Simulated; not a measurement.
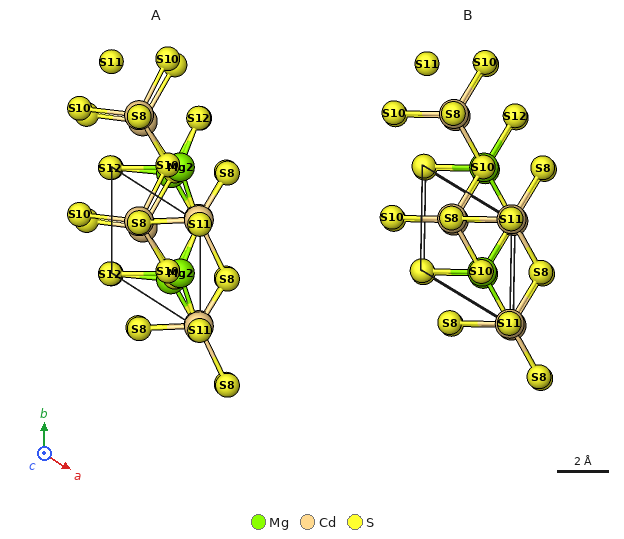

Two geometries of crystalline MgCd2S3 (a generated structure, set up in P1) (coarse preliminary run), drawn at one scale. One is the start of a relaxation, the other its converged end. A ball-and-stick model of the cell of the calculation, repeated 1 × 2 × 1 with one cell outlined, seen along the c axis.

Computed with an electronic-structure code, DFT PBE, scalar-relativistic, plane waves, PAW. Set-up: plane-wave cutoff 420 eV; k-point mesh 6 × 6 × 1; occupations gaussian; smearing width 0.1 eV; no spin polarisation; cell and atoms relaxed; force threshold 0.025 eV/Å; at most 60 steps.

Which one is relaxed?

Structure B is the relaxed one. After 3 accepted moves (4 points after the start) the energy has fallen by 134 meV per atom. The largest force component goes from 2.5 to 0.023 eV/Å. Pressure: 3.56 GPa at the start and −0.06 GPa at the end. At 1 point the geometry stayed and the basis and grid were re-selected for the new cell (energy shift of 0.1 meV per atom at most each time). A Mg atom moves most relative to the cell: 0.38 Å along [−3 −2 0]. Largest moves by element: Mg 0.38 Å, S 0.24 Å, Cd 0.24 Å. The drawn cell changes as follows: a 4.162 → 4.147 Å (−0.4 %), b 4.212 → 4.150 Å (−1.5 %), c 19.729 → 20.232 Å (+2.5 %), α 90.8° → 90.1°, β 88.8° → 89.8°, γ 122.7° → 120.3°; the volume changes by +3.3 %. Near-neighbour distances that change, for instance: Mg–S 2.840 → 2.501 Å, Mg–S 2.172 → 2.500 Å, Cd–S 2.271 → 2.552 Å, Mg–S 2.670 → 2.465 Å. Bond angles that change, for instance: S–Mg–S 131.4° → 112.1°, Mg–S–Mg 131.4° → 112.1°, S–Mg–S 91.8° → 106.9°. The space group, which depends on the tolerance, stays P1 (No. 1).

Run time: a run of the PBE cell relaxation behind this (12 atoms in its input) took 5.5 min on one thread of Intel Xeon Platinum 8259CL (Skylake/Cascade Lake), with a peak memory of 0.75 GiB. Command: `dft run input.yaml --threads 1 --pin off --max-ram 2560MiB --backend cpu --events-out ev --progress --plain --runs-dir out`. The host was shared with other jobs. The program was a development build.
